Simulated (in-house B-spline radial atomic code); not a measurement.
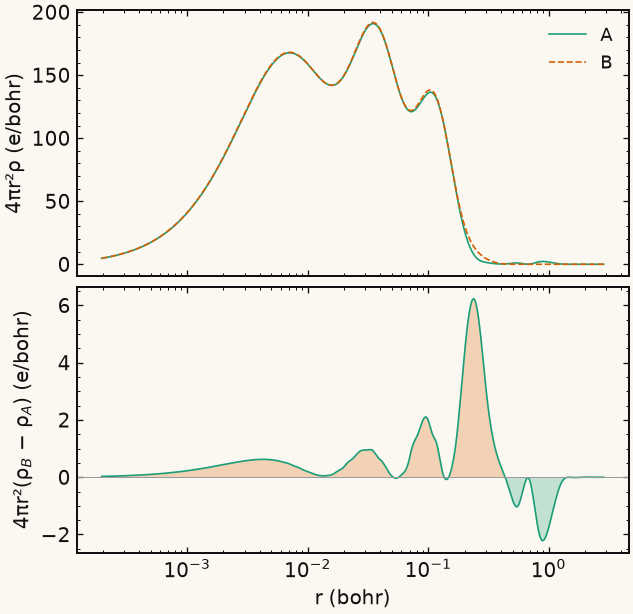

The No⁷⁷⁺ ion was computed in two configurations: [Ar] 3d6 4s1 (open shells shared over both j by 2j + 1); [Ar] 3d6 7s1 (open shells shared over both j by 2j + 1). Method: Dirac-Hartree-Fock, average of configuration, Fermi nucleus, basis-set limit; computed with an in-house B-spline radial code.

The plot shows both radial densities and the radial density of run B less that of run A; on the logarithmic r axis, areas aren't charges.

### Assign A and B and describe the change of the density.

A is [Ar] 3d6 7s1 (open shells shared over both j by 2j + 1); B is [Ar] 3d6 4s1 (open shells shared over both j by 2j + 1). B holds 0.88 electrons more than A where the difference is positive (most at r = 0.24 bohr) and 0.88 electrons fewer where it is negative (most at r = 0.89 bohr), with no net change. The energy of B less that of A is −4757 eV.

Of two timed runs behind this, the shorter took 0.23 s of wall time and the longer 0.27 s, on one thread (processor not recorded).
